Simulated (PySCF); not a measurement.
Sn⁻: atomic calculation

Sn⁻, configuration 1s2 2s2 2p6 3s2 3p6 3d10 4s2 4p6 4d10 5s2 5p3, multiplicity 4. Computed at this level: unrestricted LDA, aug-cc-pVTZ-PP with ECP28, scalar-relativistic core potential (PySCF).

## Input file
```python
from pyscf import gto, scf, dft, mp, cc
mol = gto.M(atom="Sn 0 0 0", charge=-1, spin=3, symmetry="D2h",
            basis="aug-cc-pVTZ-PP",
            ecp="aug-cc-pVTZ-PP")
mf = dft.UKS(mol, xc="LDA,VWN")
mf.irrep_nelec = {'Ag': (4, 4), 'B1g': (1, 1), 'B2g': (1, 1), 'B3g': (1, 1), 'B1u': (2, 1), 'B2u': (2, 1), 'B3u': (2, 1)}
mf.kernel()
```

The script is an equivalent of what the driver set up; the driver started from orbitals of its own, so the log can be shorter than this script's would be, and it computed the properties (radii, ⟨L²⟩, response) afterwards. It held the occupations shell by shell, which the script's counts by irreducible representation don't always enforce.

Hardware: 1 CPU thread, shared host.

## The program's output (extracts)
```
damping factor = 0
level_shift factor = 0
DIIS = <class 'pyscf.scf.diis.CDIIS'>
diis_start_cycle = 1
diis_space = 10
diis_damp = 0
SCF conv_tol = 1e-09
SCF conv_tol_grad = None
number electrons alpha = 13  beta = 10
XC functionals = LDA,VWN
    P. A. M. Dirac.,  Math. Proc. Cambridge Philos. Soc. 26, 376 (1930)
    F. Bloch.,  Z. Phys. 57, 545 (1929)
    S. H. Vosko, L. Wilk, and M. Nusair.,  Can. J. Phys. 58, 1200 (1980)
cycle= 1 E= -213.964868459656  delta_E= -0.0144  |g|= 0.0833  |ddm|= 0.723
cycle= 2 E= -213.965819521493  delta_E= -0.000951  |g|= 0.0619  |ddm|= 0.229
cycle= 3 E= -213.966830764562  delta_E= -0.00101  |g|= 0.00722  |ddm|= 0.113
cycle= 4 E= -213.966890046704  delta_E= -5.93e-05  |g|= 0.000329  |ddm|= 0.0259
cycle= 5 E= -213.966890285893  delta_E= -2.39e-07  |g|= 2.7e-05  |ddm|= 0.00182
cycle= 6 E= -213.966890287165  delta_E= -1.27e-09  |g|= 2.96e-07  |ddm|= 0.000149
cycle= 7 E= -213.966890287165  delta_E= -1.14e-13  |g|= 3.95e-08  |ddm|= 3.72e-06
converged SCF energy = -213.966890287165  <S^2> = 3.750621  2S+1 = 4.0003105
```

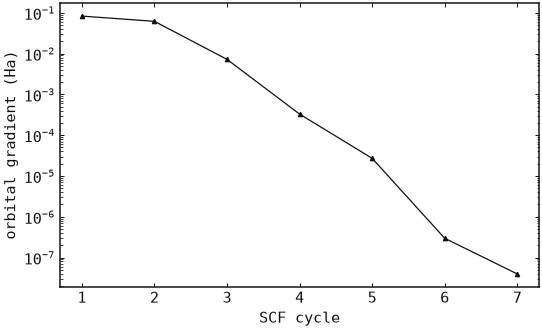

**Figure 1.** Convergence: orbital gradient against the SCF cycle. The residual falls at every step. It goes from 0.083 to 4.0×10⁻⁸ in 7 steps.

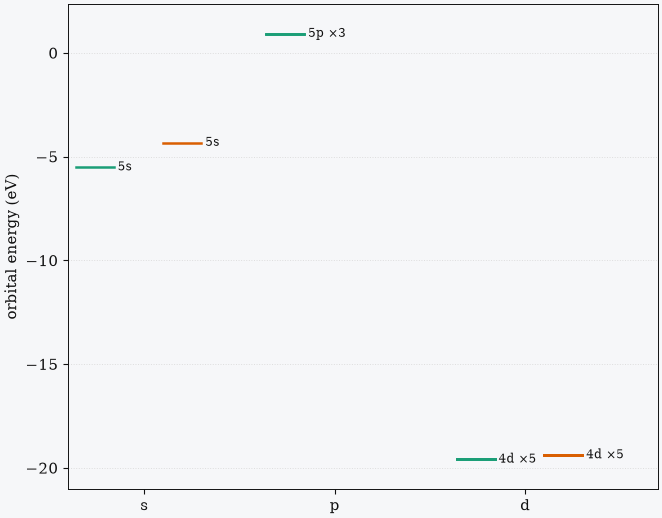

**Figure 2.** Orbital energies of the mean field, from the top down to −19.6 eV, by angular momentum, α spin at the left of each column and β at the right; ×n counts the orbitals under one label. The highest filled orbital is 5p α at 0.910 eV, the lowest empty one p β at 1.99 eV. A filled level above zero isn't a property of the atom (see the remarks).

## Key numbers

| quantity | value |
| --- | --- |
| outcome | converged; a filled orbital lies above zero |
| total energy (valence electrons, under a core potential) | −213.966890 hartree |
| ⟨S²⟩ | 3.751 |
| SCF iterations | 7 |
| CPU time | 1 s (integrals apart) |

## Remarks

The highest filled orbital (5p, 0.910 eV) lies above zero. That is common for anions, where the functional's self-interaction leaves the outer electrons unbound; only the finite basis holds them, so such levels depend on it.
